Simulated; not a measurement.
# Where in k electrons pass: Σ9(114) grain boundary in bcc Mo with Co (substitutional)

Electrons pass Σ9(114) grain boundary in bcc Mo with Co (substitutional) along the stacking direction (PBE). Each point is one wave vector in the plane, which is kept on the way through; each spin is counted by itself, at the Fermi level. The mesh has 16 × 16 points. The cell repeats in the plane, so there is one such atom to every 21 Å².

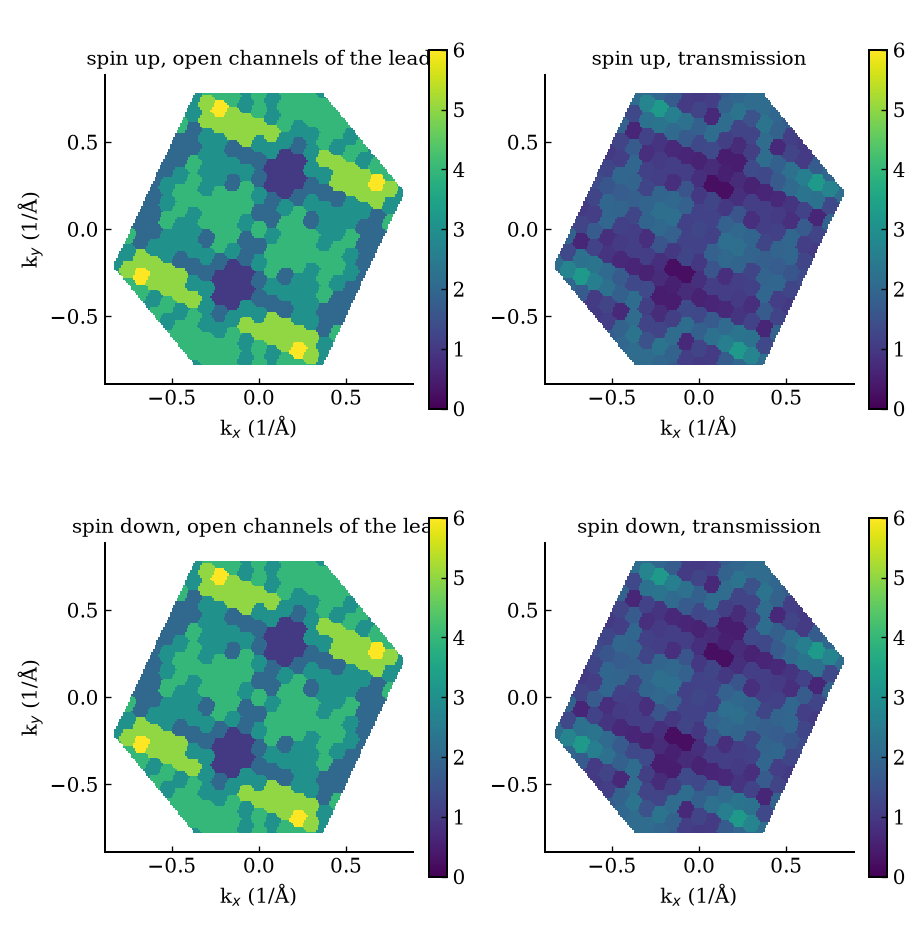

Averaged over the zone for spin up the lead offers 3.29 channels a cell and 1.5 pass, 44 %. Averaged over the zone for spin down the lead offers 3.29 channels a cell and 1.5 pass, 44 %.

Unless a measurement is named, the values are calculated.

Measured cost: 43 min on 4 threads of Arm Neoverse V1, shared host (SCF and transmission, PBE, spin-polarised, CoMo55, 56 atoms, k-mesh 6×6×1, cutoff 420 eV).
